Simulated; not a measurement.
# ZnS and CdS: how the bands change down the column

ZnS and CdS in single layers of one structure, both calculated with the PBE functional. They differ in one element alone, Zn and Cd, which stand in one column of the periodic table. Each panel has its zero at its own valence-band top.

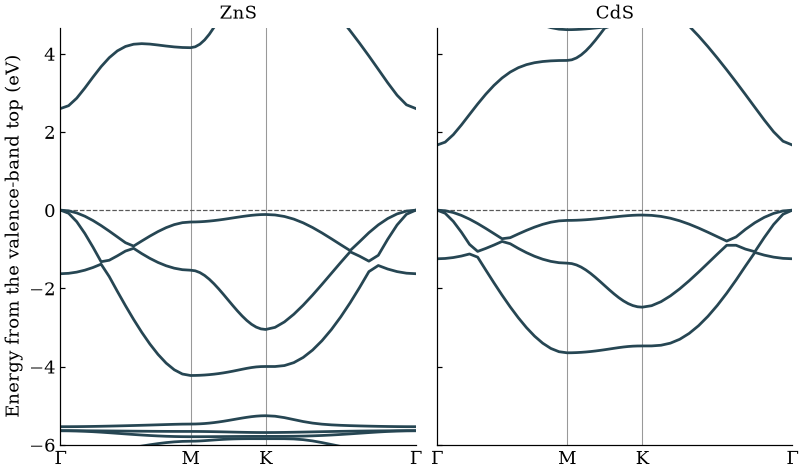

| compound | a (Å) | gap on the path (eV) | kind | valence top | conduction bottom |
| --- | --- | --- | --- | --- | --- |
| ZnS | 3.87 | 2.60 | direct | Γ | Γ |
| CdS | 4.23 | 1.66 | direct | Γ | Γ |

From ZnS to CdS the gap falls, from 2.60 to 1.66 eV. Both gaps are direct on this path. Spin–orbit coupling is left out, which matters most for the heaviest of them.

Wall times of the underlying runs (SCF, bands and DOS, PBE-D3(BJ), 2 atoms, k-mesh 12×12×1, cutoff 420 eV), on shared hosts:

| formula | hardware | wall time |
| --- | --- | --- |
| ZnS | 2 threads of Intel Xeon Platinum 8559C (Emerald Rapids) | 3.6 s |
| CdS | 2 threads of AMD EPYC 9R45 (Zen 5) | 2.7 s |
